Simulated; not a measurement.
# BH4P (SMILES BP): what the fields show

Input file:

```
crystal:
  periodic: [false, false, false]
  atoms:
    - {symbol: B, position_ang: [-0.838868, 0.856592, 0.025701]}
    - {symbol: P, position_ang: [-0.367102, 0.605820, 1.799510]}
    - {symbol: H, position_ang: [-0.637897, 1.927413, -0.490153]}
    - {symbol: H, position_ang: [-0.016251, -0.759135, 1.949388]}
    - {symbol: H, position_ang: [-1.500576, 0.016627, -0.530852]}
    - {symbol: H, position_ang: [0.886034, 1.239293, 1.991935]}
basis:
  gaussian: {orbitals: def2-TZVPD}
hamiltonian: {xc: pbe0}
output: {forces: true, orbitals: {seedname: orbitals}}
```

Launched as:

```sh
dft run input.yaml --threads 1 --pin off --max-ram 2610MiB --events-out events.jsonl --progress --plain --runs-dir runs
```

Geometry: r2SCAN-D4/def2-SVP.

The calculation used isolated molecule in a Gaussian basis; Kohn-Sham density functional theory, functional PBE0.

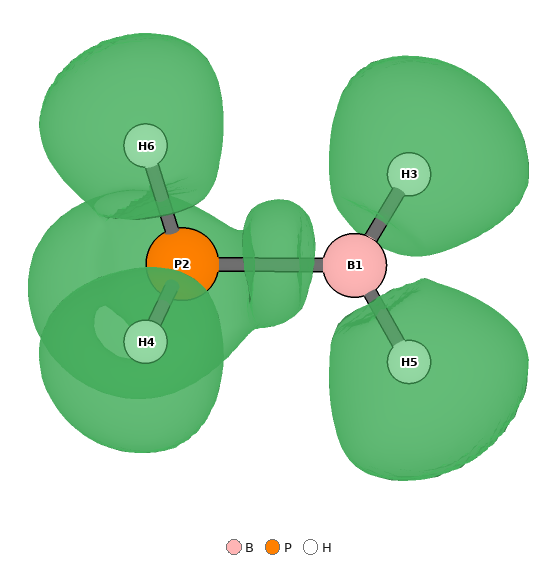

Figure 1. Isosurface of the electron localisation function at 0.75 (green), seen at a tilt. Core shells and regions of very low density are left out.

What do the ELF domains correspond to?

Answer. At this value the surface marks out two regions around hydrogen nuclei and one joined region spread over several atoms (H, P), in which their bonds and any lone pairs are merged. Along the contacts the grid gives the following. B–P (1.85 Å): the ELF peaks at about 0.95 between the atoms; localised, covalent bonding. B–H (1.21 Å): the ELF climbs to about 1 towards the hydrogen, as it does in any bond to H (a covalent bond by its length).

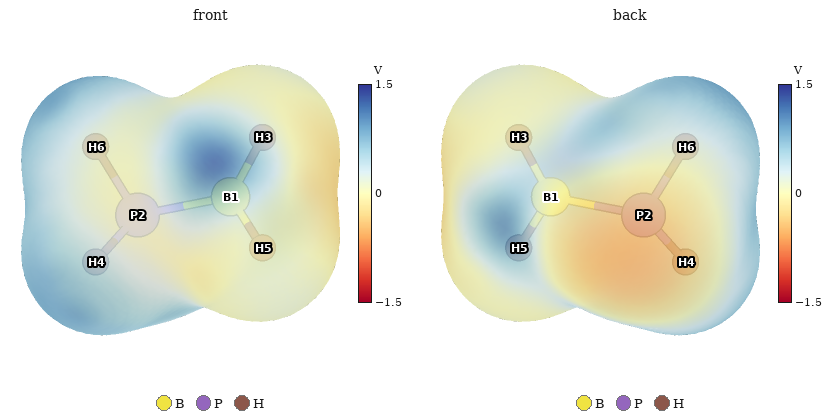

Figure 2. The electrostatic potential painted on the density surface at 0.002 e/bohr³, seen from the front and from behind; red is negative and blue positive.

Where is the surface potential most negative and most positive?

Answer. The most negative region (about −0.6 V) lies over P2, the most positive (about +1.1 V) over B1.

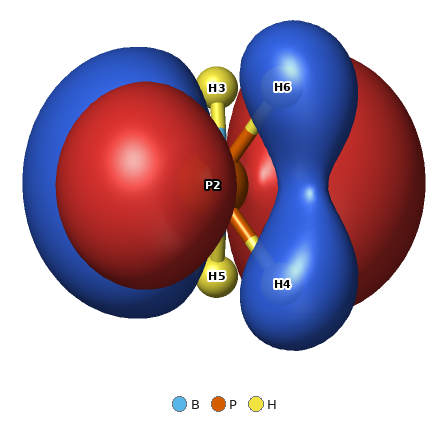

Figure 3. The LUMO at ±0.08 Å⁻³ᐟ² (red and blue are the two phases), seen at an oblique angle.

Where does this orbital lie, and at what energy?

Answer. Its weight (Hirshfeld) is mainly on B1 (about 55 %), P2 (about 25 %), H3 (about 5 %) and H5 (about 5 %). Its energy is −1.82 eV.

Run time: the run behind this (6 atoms in its input) needed 5.1 s (wall time) on one thread of Intel Xeon at 2.5 GHz (Skylake/Cascade Lake). The host was shared with other jobs. The program was a development build.
